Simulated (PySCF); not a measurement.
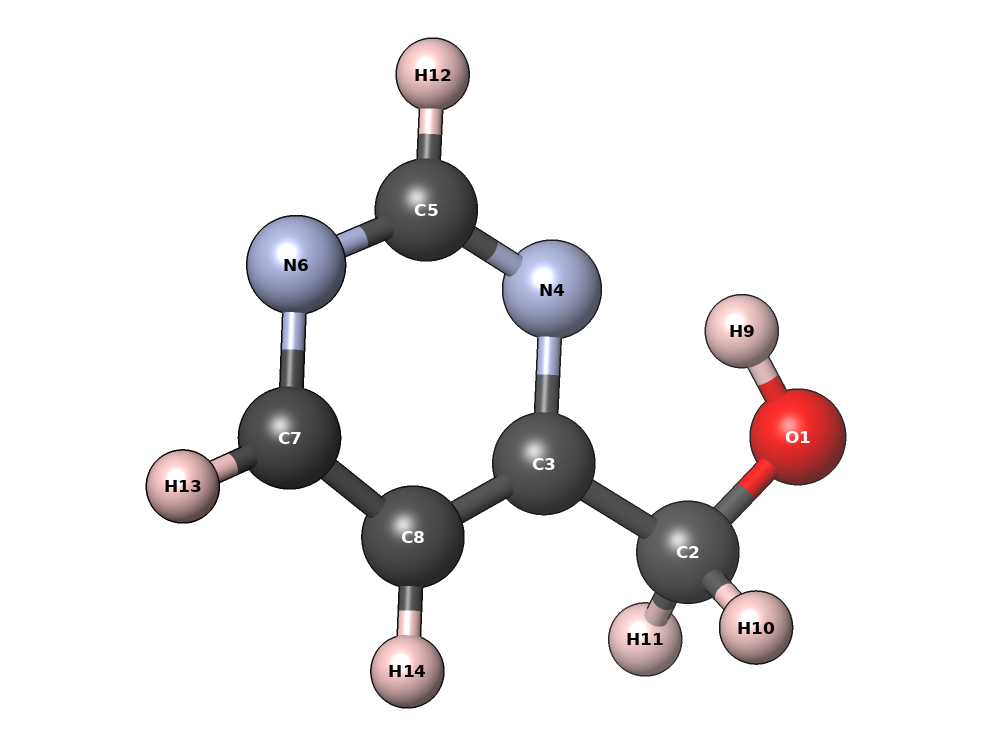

Charge −1, doublet. The geometry was computed by an optimisation with GFN2-xTB. No frequency run is at hand to confirm it as a minimum. Method: UKS B3LYP, pcH-1 on C H N O, non-relativistic (PySCF 2.14.0). Fermi-contact and spin-dipolar terms alone, no spin-orbit part.

**Which nucleus has the largest dipolar (anisotropic) hyperfine coupling?**

13C at C7: principal values −37.3, −35.8, 73.1 MHz.

List the isotropic and dipolar parts for the nuclei with the largest dipolar parts, one of each equivalent set.

| atom | isotope | a_iso (MHz) | dipolar part (MHz) |
| --- | --- | --- | --- |
| C7 | 13C | 35.8 | −37.3, −35.8, 73.1 |
| C3 | 13C | 33.7 | −36.0, −35.0, 71.1 |
| N4 | 14N | 10.6 | −12.8, −12.5, 25.2 |
| N6 | 14N | 6.9 | −9.9, −9.6, 19.5 |
| H13 | 1H | −32.3 | −18.8, 0.5, 18.4 |
| C8 | 13C | −34.4 | −17.3, 7.1, 10.2 |
| C5 | 13C | −14.9 | −8.9, 2.5, 6.4 |
| H9 | 1H | −0.9 | −3.7, −3.4, 7.1 |

Time and hardware: the PySCF run behind this (14 atoms in its input) took 56 s on one thread of Arm Neoverse V1, with a peak memory of 0.96 GiB. The host was shared with other jobs.
